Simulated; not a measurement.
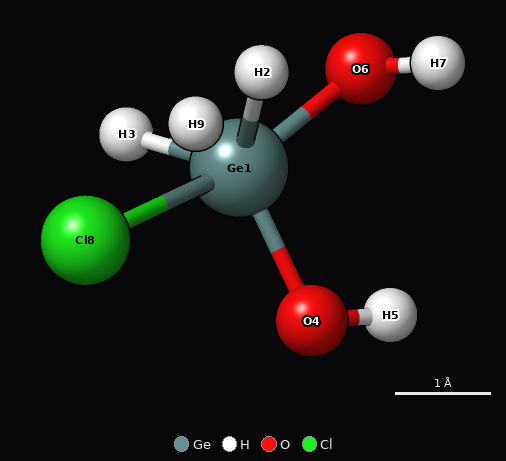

*The structure as given in the input (ball-and-stick view, seen at a tilt; atoms are numbered from 1 in the order of the input). Sticks mark near contacts.*

## Molecular dynamics, with input and output: GeH5ClO2 (part 1 of 5)

- system: GeH5ClO2
- method: RKS PBE/def2-SVP

It belongs to a series of runs on one base structure; here: dynamics from the highest image of the converged band. Figures and captions count atoms from 1; the log counts them from 0 in places.

Input
```yaml
crystal:
  periodic: [false, false, false]
  atoms:
    - { symbol: Ge, position_ang: [0.099022, 0.244734, -0.058352] }
    - { symbol: H, position_ang: [0.024808, -0.189522, 1.718916] }
    - { symbol: H, position_ang: [1.413927, -0.022643, -0.803244] }
    - { symbol: O, position_ang: [-1.103039, 1.475224, -0.54026] }
    - { symbol: H, position_ang: [-1.824987, 0.990242, -0.991972] }
    - { symbol: O, position_ang: [-0.755824, -1.326609, -0.355284] }
    - { symbol: H, position_ang: [-1.560757, -1.435781, 0.185961] }
    - { symbol: Cl, position_ang: [1.254593, 2.042362, 1.317842] }
    - { symbol: H, position_ang: [0.498558, 0.622994, 1.839592] }
basis:
  gaussian: { orbitals: def2-SVP }
hamiltonian:
  xc: pbe
md:
  timestep: 0.5
  n_steps: 200
  ensemble: nve
  temperature: 300.0
  initial_velocities: maxwell_boltzmann
  seed: 9327
```

Hardware: 2 threads of Arm Neoverse V1, 24 GiB of memory available, shared host.

Command:
```bash
dft run input.yaml --threads 2 --pin off --max-ram 3072MiB --backend cpu --events-out ev --progress --plain --runs-dir out
```

Output
```
Engine: dft, aarch64-unknown-linux-gnu
Functional definition: PBE
  parameter kappa = 0.804
  parameter beta = 0.06672455060314922
  exchange = pbe_x(kappa = kappa, mu = beta*pi^2/3)
  correlation = pbe_c(beta = beta)
1122 factors; their error is unknown
mean field evaluation 1: about -73173.3630 eV, gradient 7.8e1 eV
mean field evaluation 2: about -73075.8263 eV, gradient 2.1e2 eV
mean field evaluation 4: about -73182.9414 eV, gradient 1.8e1 eV
mean field evaluation 8: about -73183.7293 eV, gradient 1.7e-1 eV
mean field evaluation 16: about -73183.6692 eV, gradient 3.9e-4 eV
mean field -73183.66924891 eV, -2689.4502392249 hartree, gradient 5.1e-5 eV, S^2 0.000000; 0 other end points of the search recorded, 0 dependent functions left out
the calculation of the forces begins
reference -73183.66928008 eV, -2689.4502403702 hartree; 35, 35 occupied and 68, 68 virtual orbitals, 1122 factors
md step     0: t =     0.00 fs  T =   300.0 K  F+E_penalty+E_count = -73183.66924891 eV  E_kin = 0.271446 eV  conserved = -73183.39780292 eV  (27 SCF iters)
these checks for a lower state are left out or cut short: starts, cluster_reference, orbital_swaps, neighbouring_geometries, increment
1122 factors; their error is unknown
mean field -73183.65376187 eV, -2689.4496700867 hartree, gradient 9.8e-6 eV, S^2 0.000000; 0 other end points of the search recorded, 0 dependent functions left out
the calculation of the forces begins
reference -73183.65379279 eV, -2689.4496712229 hartree; 35, 35 occupied and 68, 68 virtual orbitals, 1122 factors
md step     1: t =     0.50 fs  T =   283.1 K  F+E_penalty+E_count = -73183.65376187 eV  E_kin = 0.256122 eV  conserved = -73183.39763978 eV  (30 SCF iters)
[... from here on the SCF iterations and repeated set-up lines of each step are left out, up to the last step ...]
md step     2: t =     1.00 fs  T =   238.9 K  F+E_penalty+E_count = -73183.61260301 eV  E_kin = 0.216133 eV  conserved = -73183.39646986 eV  (29 SCF iters)
md step     3: t =     1.50 fs  T =   187.9 K  F+E_penalty+E_count = -73183.56486950 eV  E_kin = 0.170046 eV  conserved = -73183.39482399 eV  (29 SCF iters)
md step     4: t =     2.00 fs  T =   157.1 K  F+E_penalty+E_count = -73183.53600063 eV  E_kin = 0.142158 eV  conserved = -73183.39384227 eV  (29 SCF iters)
md step     5: t =     2.50 fs  T =   162.0 K  F+E_penalty+E_count = -73183.54087374 eV  E_kin = 0.146576 eV  conserved = -73183.39429823 eV  (29 SCF iters)
md step     6: t =     3.00 fs  T =   195.5 K  F+E_penalty+E_count = -73183.57268431 eV  E_kin = 0.176909 eV  conserved = -73183.39577503 eV  (29 SCF iters)
md step     7: t =     3.50 fs  T =   234.0 K  F+E_penalty+E_count = -73183.60887834 eV  E_kin = 0.211738 eV  conserved = -73183.39714062 eV  (29 SCF iters)
md step     8: t =     4.00 fs  T =   254.3 K  F+E_penalty+E_count = -73183.62769595 eV  E_kin = 0.230065 eV  conserved = -73183.39763052 eV  (29 SCF iters)
md step     9: t =     4.50 fs  T =   246.3 K  F+E_penalty+E_count = -73183.62010226 eV  E_kin = 0.222865 eV  conserved = -73183.39723727 eV  (29 SCF iters)
md step    10: t =     5.00 fs  T =   214.8 K  F+E_penalty+E_count = -73183.59076308 eV  E_kin = 0.194389 eV  conserved = -73183.39637424 eV  (29 SCF iters)
md step    11: t =     5.50 fs  T =   173.3 K  F+E_penalty+E_count = -73183.55223538 eV  E_kin = 0.156767 eV  conserved = -73183.39546880 eV  (29 SCF iters)
md step    12: t =     6.00 fs  T =   136.5 K  F+E_penalty+E_count = -73183.51834913 eV  E_kin = 0.123552 eV  conserved = -73183.39479693 eV  (30 SCF iters)
md step    13: t =     6.50 fs  T =   116.2 K  F+E_penalty+E_count = -73183.49962406 eV  E_kin = 0.105133 eV  conserved = -73183.39449086 eV  (30 SCF iters)
md step    14: t =     7.00 fs  T =   117.5 K  F+E_penalty+E_count = -73183.50090407 eV  E_kin = 0.106310 eV  conserved = -73183.39459421 eV  (31 SCF iters)
md step    15: t =     7.50 fs  T =   138.6 K  F+E_penalty+E_count = -73183.52052663 eV  E_kin = 0.125434 eV  conserved = -73183.39509253 eV  (31 SCF iters)
md step    16: t =     8.00 fs  T =   171.0 K  F+E_penalty+E_count = -73183.55059934 eV  E_kin = 0.154697 eV  conserved = -73183.39590283 eV  (31 SCF iters)
md step    17: t =     8.50 fs  T =   200.8 K  F+E_penalty+E_count = -73183.57854446 eV  E_kin = 0.181720 eV  conserved = -73183.39682400 eV  (29 SCF iters)
md step    18: t =     9.00 fs  T =   213.4 K  F+E_penalty+E_count = -73183.59054377 eV  E_kin = 0.193044 eV  conserved = -73183.39749957 eV  (28 SCF iters)
md step    19: t =     9.50 fs  T =   198.7 K  F+E_penalty+E_count = -73183.57725795 eV  E_kin = 0.179778 eV  conserved = -73183.39747967 eV  (30 SCF iters)
md step    20: t =    10.00 fs  T =   159.2 K  F+E_penalty+E_count = -73183.54052737 eV  E_kin = 0.144024 eV  conserved = -73183.39650308 eV  (30 SCF iters)
md step    21: t =    10.50 fs  T =   112.4 K  F+E_penalty+E_count = -73183.49663335 eV  E_kin = 0.101711 eV  conserved = -73183.39492236 eV  (30 SCF iters)
md step    22: t =    11.00 fs  T =    84.5 K  F+E_penalty+E_count = -73183.47020908 eV  E_kin = 0.076438 eV  conserved = -73183.39377077 eV  (30 SCF iters)
md step    23: t =    11.50 fs  T =    93.6 K  F+E_penalty+E_count = -73183.47869619 eV  E_kin = 0.084713 eV  conserved = -73183.39398289 eV  (30 SCF iters)
md step    24: t =    12.00 fs  T =   136.4 K  F+E_penalty+E_count = -73183.51887540 eV  E_kin = 0.123459 eV  conserved = -73183.39541626 eV  (30 SCF iters)
md step    25: t =    12.50 fs  T =   190.0 K  F+E_penalty+E_count = -73183.56894393 eV  E_kin = 0.171954 eV  conserved = -73183.39699025 eV  (30 SCF iters)
md step    26: t =    13.00 fs  T =   228.2 K  F+E_penalty+E_count = -73183.60421193 eV  E_kin = 0.206450 eV  conserved = -73183.39776214 eV  (30 SCF iters)
md step    27: t =    13.50 fs  T =   236.4 K  F+E_penalty+E_count = -73183.61148164 eV  E_kin = 0.213930 eV  conserved = -73183.39755196 eV  (30 SCF iters)
md step    28: t =    14.00 fs  T =   216.5 K  F+E_penalty+E_count = -73183.59261814 eV  E_kin = 0.195899 eV  conserved = -73183.39671870 eV  (30 SCF iters)
md step    29: t =    14.50 fs  T =   181.2 K  F+E_penalty+E_count = -73183.55970622 eV  E_kin = 0.163992 eV  conserved = -73183.39571414 eV  (30 SCF iters)
md step    30: t =    15.00 fs  T =   147.3 K  F+E_penalty+E_count = -73183.52815420 eV  E_kin = 0.133292 eV  conserved = -73183.39486268 eV  (30 SCF iters)
md step    31: t =    15.50 fs  T =   129.3 K  F+E_penalty+E_count = -73183.51135400 eV  E_kin = 0.117000 eV  conserved = -73183.39435439 eV  (30 SCF iters)
md step    32: t =    16.00 fs  T =   136.0 K  F+E_penalty+E_count = -73183.51737157 eV  E_kin = 0.123074 eV  conserved = -73183.39429722 eV  (30 SCF iters)
md step    33: t =    16.50 fs  T =   168.4 K  F+E_penalty+E_count = -73183.54709172 eV  E_kin = 0.152362 eV  conserved = -73183.39472972 eV  (30 SCF iters)
md step    34: t =    17.00 fs  T =   218.9 K  F+E_penalty+E_count = -73183.59366821 eV  E_kin = 0.198083 eV  conserved = -73183.39558563 eV  (30 SCF iters)
md step    35: t =    17.50 fs  T =   273.1 K  F+E_penalty+E_count = -73183.64377628 eV  E_kin = 0.247129 eV  conserved = -73183.39664735 eV  (30 SCF iters)
md step    36: t =    18.00 fs  T =   313.6 K  F+E_penalty+E_count = -73183.68127881 eV  E_kin = 0.283742 eV  conserved = -73183.39753641 eV  (30 SCF iters)
md step    37: t =    18.50 fs  T =   326.6 K  F+E_penalty+E_count = -73183.69330555 eV  E_kin = 0.295519 eV  conserved = -73183.39778669 eV  (28 SCF iters)
md step    38: t =    19.00 fs  T =   309.8 K  F+E_penalty+E_count = -73183.67735805 eV  E_kin = 0.280286 eV  conserved = -73183.39707156 eV  (30 SCF iters)
md step    39: t =    19.50 fs  T =   276.5 K  F+E_penalty+E_count = -73183.64577713 eV  E_kin = 0.250207 eV  conserved = -73183.39556990 eV  (30 SCF iters)
md step    40: t =    20.00 fs  T =   252.1 K  F+E_penalty+E_count = -73183.62226662 eV  E_kin = 0.228115 eV  conserved = -73183.39415139 eV  (30 SCF iters)
md step    41: t =    20.50 fs  T =   259.3 K  F+E_penalty+E_count = -73183.62850527 eV  E_kin = 0.234644 eV  conserved = -73183.39386134 eV  (30 SCF iters)
md step    42: t =    21.00 fs  T =   302.8 K  F+E_penalty+E_count = -73183.66887931 eV  E_kin = 0.273956 eV  conserved = -73183.39492326 eV  (30 SCF iters)
md step    43: t =    21.50 fs  T =   365.6 K  F+E_penalty+E_count = -73183.72730851 eV  E_kin = 0.330825 eV  conserved = -73183.39648337 eV  (29 SCF iters)
md step    44: t =    22.00 fs  T =   422.3 K  F+E_penalty+E_count = -73183.77956771 eV  E_kin = 0.382063 eV  conserved = -73183.39750451 eV  (29 SCF iters)
md step    45: t =    22.50 fs  T =   454.4 K  F+E_penalty+E_count = -73183.80878943 eV  E_kin = 0.411181 eV  conserved = -73183.39760834 eV  (30 SCF iters)
md step    46: t =    23.00 fs  T =   458.5 K  F+E_penalty+E_count = -73183.81192613 eV  E_kin = 0.414884 eV  conserved = -73183.39704219 eV  (30 SCF iters)
md step    47: t =    23.50 fs  T =   442.7 K  F+E_penalty+E_count = -73183.79680048 eV  E_kin = 0.400586 eV  conserved = -73183.39621483 eV  (30 SCF iters)
md step    48: t =    24.00 fs  T =   420.7 K  F+E_penalty+E_count = -73183.77608762 eV  E_kin = 0.380683 eV  conserved = -73183.39540443 eV  (30 SCF iters)
md step    49: t =    24.50 fs  T =   406.7 K  F+E_penalty+E_count = -73183.76272939 eV  E_kin = 0.367971 eV  conserved = -73183.39475797 eV  (30 SCF iters)
md step    50: t =    25.00 fs  T =   411.9 K  F+E_penalty+E_count = -73183.76715178 eV  E_kin = 0.372732 eV  conserved = -73183.39441977 eV  (29 SCF iters)
md step    51: t =    25.50 fs  T =   442.2 K  F+E_penalty+E_count = -73183.79469382 eV  E_kin = 0.400117 eV  conserved = -73183.39457683 eV  (30 SCF iters)
md step    52: t =    26.00 fs  T =   494.5 K  F+E_penalty+E_count = -73183.84275467 eV  E_kin = 0.447429 eV  conserved = -73183.39532602 eV  (30 SCF iters)
md step    53: t =    26.50 fs  T =   556.1 K  F+E_penalty+E_count = -73183.89963715 eV  E_kin = 0.503156 eV  conserved = -73183.39648135 eV  (30 SCF iters)
md step    54: t =    27.00 fs  T =   608.0 K  F+E_penalty+E_count = -73183.94770620 eV  E_kin = 0.550140 eV  conserved = -73183.39756622 eV  (30 SCF iters)
md step    55: t =    27.50 fs  T =   633.1 K  F+E_penalty+E_count = -73183.97086448 eV  E_kin = 0.572845 eV  conserved = -73183.39801938 eV  (30 SCF iters)
md step    56: t =    28.00 fs  T =   625.2 K  F+E_penalty+E_count = -73183.96320450 eV  E_kin = 0.565737 eV  conserved = -73183.39746793 eV  (29 SCF iters)
md step    57: t =    28.50 fs  T =   595.0 K  F+E_penalty+E_count = -73183.93442513 eV  E_kin = 0.538408 eV  conserved = -73183.39601713 eV  (30 SCF iters)
md step    58: t =    29.00 fs  T =   567.1 K  F+E_penalty+E_count = -73183.90759017 eV  E_kin = 0.513162 eV  conserved = -73183.39442817 eV  (30 SCF iters)
md step    59: t =    29.50 fs  T =   567.4 K  F+E_penalty+E_count = -73183.90715220 eV  E_kin = 0.513363 eV  conserved = -73183.39378884 eV  (30 SCF iters)
md step    60: t =    30.00 fs  T =   605.8 K  F+E_penalty+E_count = -73183.94278087 eV  E_kin = 0.548177 eV  conserved = -73183.39460383 eV  (30 SCF iters)
md step    61: t =    30.50 fs  T =   669.6 K  F+E_penalty+E_count = -73184.00210799 eV  E_kin = 0.605859 eV  conserved = -73183.39624941 eV  (30 SCF iters)
md step    62: t =    31.00 fs  T =   731.8 K  F+E_penalty+E_count = -73184.05976246 eV  E_kin = 0.662157 eV  conserved = -73183.39760550 eV  (30 SCF iters)
md step    63: t =    31.50 fs  T =   769.2 K  F+E_penalty+E_count = -73184.09398174 eV  E_kin = 0.695962 eV  conserved = -73183.39801926 eV  (29 SCF iters)
md step    64: t =    32.00 fs  T =   773.2 K  F+E_penalty+E_count = -73184.09709249 eV  E_kin = 0.699580 eV  conserved = -73183.39751207 eV  (29 SCF iters)
md step    65: t =    32.50 fs  T =   751.1 K  F+E_penalty+E_count = -73184.07602061 eV  E_kin = 0.679587 eV  conserved = -73183.39643369 eV  (29 SCF iters)
md step    66: t =    33.00 fs  T =   720.5 K  F+E_penalty+E_count = -73184.04715664 eV  E_kin = 0.651941 eV  conserved = -73183.39521518 eV  (29 SCF iters)
md step    67: t =    33.50 fs  T =   701.8 K  F+E_penalty+E_count = -73184.02936296 eV  E_kin = 0.635037 eV  conserved = -73183.39432559 eV  (29 SCF iters)
md step    68: t =    34.00 fs  T =   709.8 K  F+E_penalty+E_count = -73184.03642643 eV  E_kin = 0.642281 eV  conserved = -73183.39414494 eV  (29 SCF iters)
md step    69: t =    34.50 fs  T =   747.6 K  F+E_penalty+E_count = -73184.07115874 eV  E_kin = 0.676430 eV  conserved = -73183.39472832 eV  (29 SCF iters)
md step    70: t =    35.00 fs  T =   805.4 K  F+E_penalty+E_count = -73184.12453624 eV  E_kin = 0.728773 eV  conserved = -73183.39576334 eV  (29 SCF iters)
md step    71: t =    35.50 fs  T =   866.0 K  F+E_penalty+E_count = -73184.18042947 eV  E_kin = 0.783616 eV  conserved = -73183.39681306 eV  (29 SCF iters)
md step    72: t =    36.00 fs  T =   911.7 K  F+E_penalty+E_count = -73184.22248308 eV  E_kin = 0.824952 eV  conserved = -73183.39753063 eV  (29 SCF iters)
md step    73: t =    36.50 fs  T =   930.8 K  F+E_penalty+E_count = -73184.23986378 eV  E_kin = 0.842191 eV  conserved = -73183.39767260 eV  (29 SCF iters)
md step    74: t =    37.00 fs  T =   922.0 K  F+E_penalty+E_count = -73184.23128317 eV  E_kin = 0.834206 eV  conserved = -73183.39707704 eV  (29 SCF iters)
md step    75: t =    37.50 fs  T =   896.7 K  F+E_penalty+E_count = -73184.20721305 eV  E_kin = 0.811392 eV  conserved = -73183.39582117 eV  (29 SCF iters)
md step    76: t =    38.00 fs  T =   877.0 K  F+E_penalty+E_count = -73184.18795504 eV  E_kin = 0.793487 eV  conserved = -73183.39446776 eV  (28 SCF iters)
md step    77: t =    38.50 fs  T =   884.7 K  F+E_penalty+E_count = -73184.19446525 eV  E_kin = 0.800509 eV  conserved = -73183.39395585 eV  (29 SCF iters)
md step    78: t =    39.00 fs  T =   927.8 K  F+E_penalty+E_count = -73184.23435841 eV  E_kin = 0.839528 eV  conserved = -73183.39483081 eV  (29 SCF iters)
md step    79: t =    39.50 fs  T =   992.2 K  F+E_penalty+E_count = -73184.29430228 eV  E_kin = 0.897760 eV  conserved = -73183.39654215 eV  (29 SCF iters)
md step    80: t =    40.00 fs  T =  1050.4 K  F+E_penalty+E_count = -73184.34824610 eV  E_kin = 0.950381 eV  conserved = -73183.39786496 eV  (29 SCF iters)
md step    81: t =    40.50 fs  T =  1080.3 K  F+E_penalty+E_count = -73184.37545223 eV  E_kin = 0.977458 eV  conserved = -73183.39799423 eV  (30 SCF iters)
md step    82: t =    41.00 fs  T =  1078.4 K  F+E_penalty+E_count = -73184.37281156 eV  E_kin = 0.975749 eV  conserved = -73183.39706277 eV  (29 SCF iters)
md step    83: t =    41.50 fs  T =  1058.3 K  F+E_penalty+E_count = -73184.35342894 eV  E_kin = 0.957607 eV  conserved = -73183.39582185 eV  (29 SCF iters)
md step    84: t =    42.00 fs  T =  1039.6 K  F+E_penalty+E_count = -73184.33567460 eV  E_kin = 0.940687 eV  conserved = -73183.39498735 eV  (29 SCF iters)
md step    85: t =    42.50 fs  T =  1036.2 K  F+E_penalty+E_count = -73184.33235617 eV  E_kin = 0.937576 eV  conserved = -73183.39478061 eV  (30 SCF iters)
md step    86: t =    43.00 fs  T =  1052.1 K  F+E_penalty+E_count = -73184.34694347 eV  E_kin = 0.951956 eV  conserved = -73183.39498778 eV  (30 SCF iters)
md step    87: t =    43.50 fs  T =  1084.2 K  F+E_penalty+E_count = -73184.37631000 eV  E_kin = 0.980966 eV  conserved = -73183.39534407 eV  (30 SCF iters)
md step    88: t =    44.00 fs  T =  1126.1 K  F+E_penalty+E_count = -73184.41465779 eV  E_kin = 1.018898 eV  conserved = -73183.39575952 eV  (29 SCF iters)
md step    89: t =    44.50 fs  T =  1170.3 K  F+E_penalty+E_count = -73184.45517504 eV  E_kin = 1.058923 eV  conserved = -73183.39625221 eV  (30 SCF iters)
md step    90: t =    45.00 fs  T =  1208.4 K  F+E_penalty+E_count = -73184.49015120 eV  E_kin = 1.093374 eV  conserved = -73183.39677674 eV  (29 SCF iters)
md step    91: t =    45.50 fs  T =  1232.0 K  F+E_penalty+E_count = -73184.51192072 eV  E_kin = 1.114779 eV  conserved = -73183.39714129 eV  (29 SCF iters)
md step    92: t =    46.00 fs  T =  1236.5 K  F+E_penalty+E_count = -73184.51586370 eV  E_kin = 1.118800 eV  conserved = -73183.39706411 eV  (29 SCF iters)
md step    93: t =    46.50 fs  T =  1224.6 K  F+E_penalty+E_count = -73184.50447522 eV  E_kin = 1.108085 eV  conserved = -73183.39639020 eV  (29 SCF iters)
md step    94: t =    47.00 fs  T =  1208.9 K  F+E_penalty+E_count = -73184.48918715 eV  E_kin = 1.093810 eV  conserved = -73183.39537708 eV  (29 SCF iters)
md step    95: t =    47.50 fs  T =  1206.0 K  F+E_penalty+E_count = -73184.48595325 eV  E_kin = 1.091230 eV  conserved = -73183.39472373 eV  (29 SCF iters)
md step    96: t =    48.00 fs  T =  1226.5 K  F+E_penalty+E_count = -73184.50479203 eV  E_kin = 1.109786 eV  conserved = -73183.39500614 eV  (29 SCF iters)
md step    97: t =    48.50 fs  T =  1266.1 K  F+E_penalty+E_count = -73184.54160619 eV  E_kin = 1.145609 eV  conserved = -73183.39599731 eV  (29 SCF iters)
md step    98: t =    49.00 fs  T =  1309.1 K  F+E_penalty+E_count = -73184.58141805 eV  E_kin = 1.184514 eV  conserved = -73183.39690380 eV  (29 SCF iters)
md step    99: t =    49.50 fs  T =  1340.0 K  F+E_penalty+E_count = -73184.60969053 eV  E_kin = 1.212447 eV  conserved = -73183.39724381 eV  (29 SCF iters)
md step   100: t =    50.00 fs  T =  1351.3 K  F+E_penalty+E_count = -73184.61982127 eV  E_kin = 1.222727 eV  conserved = -73183.39709432 eV  (29 SCF iters)
md step   101: t =    50.50 fs  T =  1344.1 K  F+E_penalty+E_count = -73184.61285362 eV  E_kin = 1.216187 eV  conserved = -73183.39666654 eV  (29 SCF iters)
md step   102: t =    51.00 fs  T =  1324.7 K  F+E_penalty+E_count = -73184.59468251 eV  E_kin = 1.198613 eV  conserved = -73183.39606952 eV  (29 SCF iters)
md step   103: t =    51.50 fs  T =  1302.8 K  F+E_penalty+E_count = -73184.57421544 eV  E_kin = 1.178799 eV  conserved = -73183.39541694 eV  (29 SCF iters)
md step   104: t =    52.00 fs  T =  1289.2 K  F+E_penalty+E_count = -73184.56139110 eV  E_kin = 1.166490 eV  conserved = -73183.39490138 eV  (29 SCF iters)
md step   105: t =    52.50 fs  T =  1292.4 K  F+E_penalty+E_count = -73184.56411167 eV  E_kin = 1.169389 eV  conserved = -73183.39472268 eV  (30 SCF iters)
md step   106: t =    53.00 fs  T =  1315.3 K  F+E_penalty+E_count = -73184.58508707 eV  E_kin = 1.190091 eV  conserved = -73183.39499654 eV  (30 SCF iters)
md step   107: t =    53.50 fs  T =  1353.1 K  F+E_penalty+E_count = -73184.62002024 eV  E_kin = 1.224317 eV  conserved = -73183.39570367 eV  (29 SCF iters)
md step   108: t =    54.00 fs  T =  1394.0 K  F+E_penalty+E_count = -73184.65801228 eV  E_kin = 1.261349 eV  conserved = -73183.39666334 eV  (29 SCF iters)
md step   109: t =    54.50 fs  T =  1422.5 K  F+E_penalty+E_count = -73184.68459471 eV  E_kin = 1.287068 eV  conserved = -73183.39752663 eV  (29 SCF iters)
md step   110: t =    55.00 fs  T =  1425.2 K  F+E_penalty+E_count = -73184.68734947 eV  E_kin = 1.289514 eV  conserved = -73183.39783515 eV  (29 SCF iters)
md step   111: t =    55.50 fs  T =  1398.9 K  F+E_penalty+E_count = -73184.66296251 eV  E_kin = 1.265740 eV  conserved = -73183.39722204 eV  (30 SCF iters)
md step   112: t =    56.00 fs  T =  1355.6 K  F+E_penalty+E_count = -73184.62235980 eV  E_kin = 1.226579 eV  conserved = -73183.39578056 eV  (30 SCF iters)
```

The PBE/def2-SVP dynamics run behind this (9 atoms in its input) needed 6.1 min on 2 threads of Arm Neoverse V1. The machine was shared with other jobs. The program was a development build.
